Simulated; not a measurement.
# TaC/ZnO/ZrN, plane by plane

A film of ZnO between TaC and ZrN, with empty space beyond the electrodes. The atoms were relaxed with PBE.

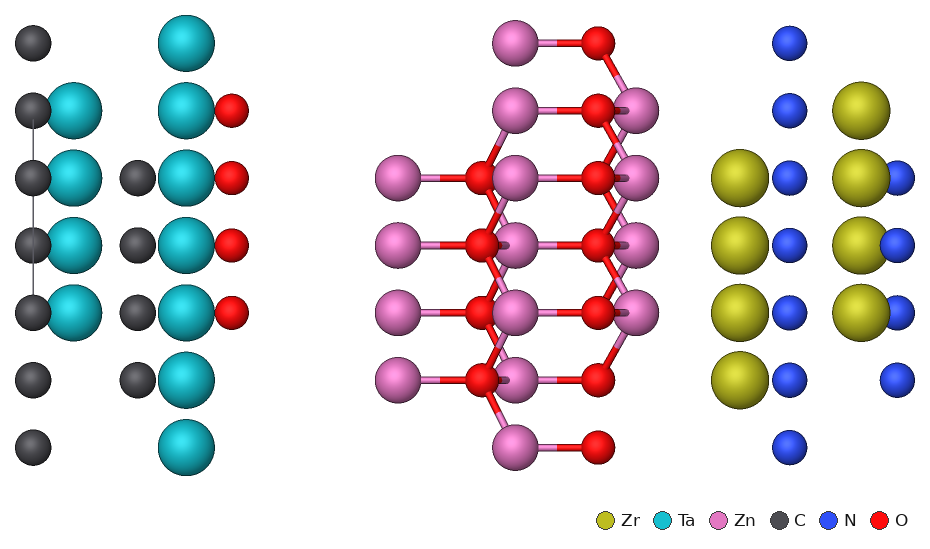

ZnO has the zinc-blende structure here. Left to right the picture shows four planes of TaC, six planes that each hold Zn or O, and four planes of ZrN. From its first to its last plane the ZnO film measures 9.50 Å. Next to it the electrodes' nearest planes stand 1.07 Å away on the left and 2.45 Å on the right. To share one net in the plane, the materials are stretched (+) or compressed (−) along the interface: ZnO by −3.2 % and ZrN by −2.6 %.

```
plane  atoms  distance to the next (Å)
    1    1 C                      0.95
    2   1 Ta                      1.51
    3    1 C                      1.14
    4   1 Ta                      1.07
    5    1 O                      3.91
    6   1 Zn                      1.98
    7    1 O                      0.78
    8   1 Zn                      1.95
    9    1 O                      0.89
   10   1 Zn                      2.45
   11   1 Zr                      1.17
   12    1 N                      1.68
   13   1 Zr                      0.85
   14    1 N
```

Cost of the run (relaxation of atoms, PBE, Zr2Ta2Zn3C2N2O3, 14 atoms, k-mesh 8×8×1, cutoff 420 eV): 2 min of wall time on 4 threads of Arm Neoverse V2, shared host.
